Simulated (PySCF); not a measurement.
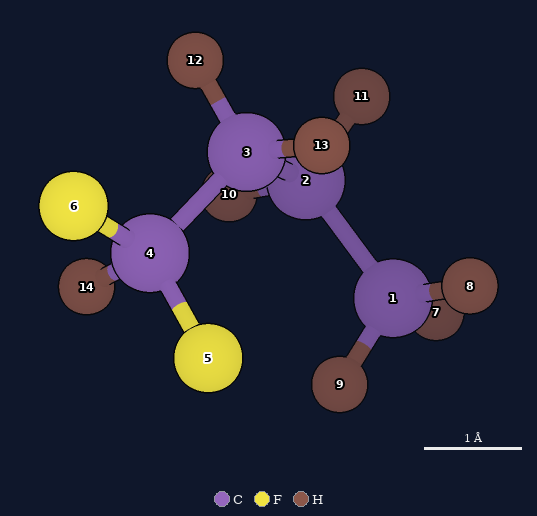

*The structure (ball-and-stick view, seen at a tilt; atoms are numbered from 1 in the order of the input).*

NMR shielding calculation, with input and output: C4H8F2

C4H8F2, SMILES CCCC(F)F, computed with GIAO PBE0/pcSseg-1 NMR shielding, non-relativistic, gas phase (PySCF 2.14.0).

The geometry comes from this level: GFN2-xTB, NEB image 8 of 0 to 8. It belongs to a series of runs on one base structure; here: NEB image 8 of 0 to 8. Figures and captions count atoms from 1; the log counts them from 0 in places.

## The input
```
{"job": {"kind": "nmr", "xc": "PBE0", "basis": "pcSseg-1", "pop": false}, "charge": 0, "multiplicity": 1}
C      1.300400     0.688100    -0.635100
C      0.751400     0.384700     0.754100
C     -0.284300    -0.739200     0.749200
C     -1.576700    -0.358000     0.044900
F     -1.476000    -0.471900    -1.302200
F     -2.579300    -1.200800     0.407200
H      2.061000     1.462900    -0.577700
H      1.749600    -0.202700    -1.067700
H      0.513500     1.029000    -1.302100
H      0.305700     1.286500     1.180300
H      1.573400     0.083900     1.406400
H     -0.549800    -1.004800     1.774300
H      0.123000    -1.625400     0.258600
H     -1.912600     0.667400     0.267800
```

The first line tells a small driver script what to run in PySCF; the rest is the geometry in Å.

Launched with:
```bash
OMP_NUM_THREADS=1 python <driver script> task.json out
```

## Output
```
coarse grid: 11480 points
cycle   1  E = -356.3807011895  dE =  5.564e-01  |g| = 6.986e-01  |ddm| = 3.019e+00
cycle   2  E = -356.3201755051  dE =  6.053e-02  |g| = 9.599e-01  |ddm| = 9.154e-01
cycle   3  E = -356.4674759356  dE = -1.473e-01  |g| = 6.136e-02  |ddm| = 5.259e-01
cycle   4  E = -356.4680731530  dE = -5.972e-04  |g| = 3.030e-02  |ddm| = 5.959e-02
cycle   5  E = -356.4682774292  dE = -2.043e-04  |g| = 3.649e-03  |ddm| = 2.483e-02
cycle   6  E = -356.4682800696  dE = -2.640e-06  |g| = 1.103e-03  |ddm| = 3.491e-03
final grid: 111016 points
cycle   7  E = -356.5179490261  dE = -4.078e-05  |g| = 8.253e-03  |ddm| = 2.189e-02
cycle   8  E = -356.5179407719  dE =  8.254e-06  |g| = 1.060e-02  |ddm| = 1.357e-02
cycle   9  E = -356.5179651850  dE = -2.441e-05  |g| = 9.000e-04  |ddm| = 7.355e-03
cycle  10  E = -356.5179653041  dE = -1.190e-07  |g| = 2.394e-04  |ddm| = 7.086e-04
cycle  11  E = -356.5179653127  dE = -8.600e-09  |g| = 5.335e-05  |ddm| = 1.562e-04
cycle  12  E = -356.5179653133  dE = -5.738e-10  |g| = 1.478e-05  |ddm| = 4.661e-05
```

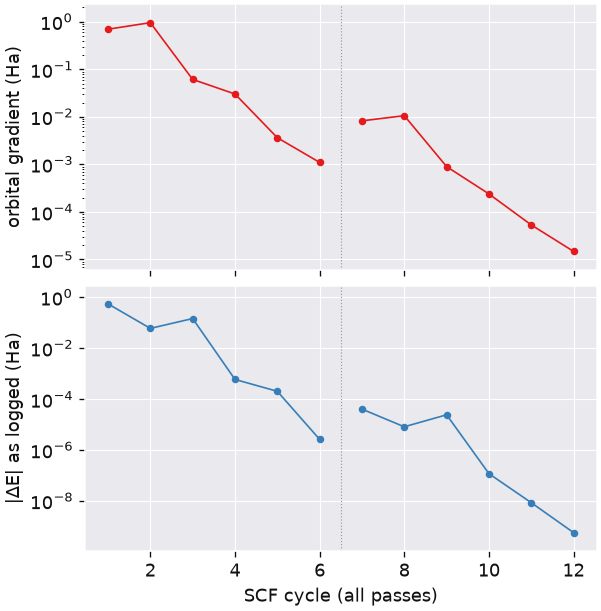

*Convergence of the self-consistent field: orbital gradient and size of the energy change against the SCF cycle. The dotted line marks the change from a coarse to the final integration grid.*

The first 6 cycles use a coarse grid, the final grid takes over at cycle 7, and the field converges after 12 cycles in all.

```
converged SCF energy = -356.5179653133

GIAO shielding tensors (ppm)
atom      isotropic    diamagn.    paramagn.     s11        s22        s33       span
  0 C      171.187     247.827     -76.640    158.962    169.582    185.016     26.053
  1 C      164.389     247.707     -83.319    160.244    162.713    170.209      9.965
  2 C      146.738     250.062    -103.324    133.461    145.945    160.809     27.348
  3 C       60.091     240.437    -180.346     41.677     65.743     72.853     31.176
  4 F      299.850     474.692    -174.842    205.956    325.025    368.568    162.613
  5 F      294.179     469.952    -175.774    181.410    327.663    373.464    192.054
  6 H       30.590      29.028       1.562     25.945     27.752     38.073     12.127
  7 H       30.893      30.374       0.519     27.190     28.720     36.770      9.580
  8 H       30.412      30.816      -0.404     25.502     30.486     35.246      9.744
  9 H       30.336      31.135      -0.800     26.044     28.967     35.997      9.953
 10 H       30.082      30.308      -0.227     24.935     28.612     36.698     11.763
 11 H       29.723      30.145      -0.422     24.744     29.354     35.070     10.326
 12 H       29.896      30.858      -0.963     26.894     29.194     33.599      6.705
 13 H       25.699      28.854      -3.155     23.332     25.604     28.159      4.827
```

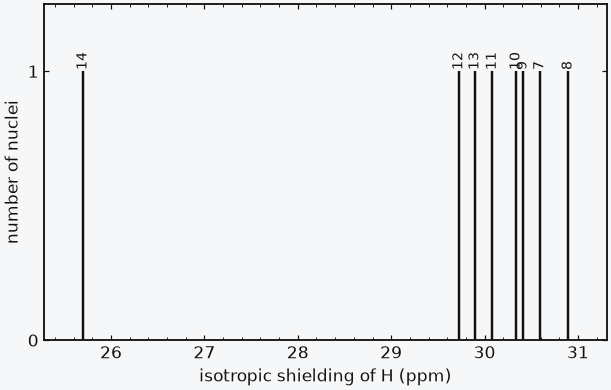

*Isotropic shieldings of the hydrogen nuclei in this fixed geometry, labelled by atom number; shielding grows to the right, so chemical shift grows to the left.*

The least shielded is H14 (25.7 ppm), the most shielded H8 (30.9 ppm).

## Key numbers

- outcome: converged
- total energy: −356.517965 hartree
- HOMO: −9.21 eV
- LUMO: 1.43 eV
- dipole moment: 2.31 D
- isotropic shielding, C: 60.1 to 171.2 ppm
- isotropic shielding, F: 294.2 to 299.8 ppm
- isotropic shielding, H: 25.7 to 30.9 ppm
- hardware: 1 CPU thread, shared host
- wall time: 34 s
- peak memory: 0.72 GiB

Hardware: one thread of Intel Xeon at 2.5 GHz. The machine was shared with other jobs.
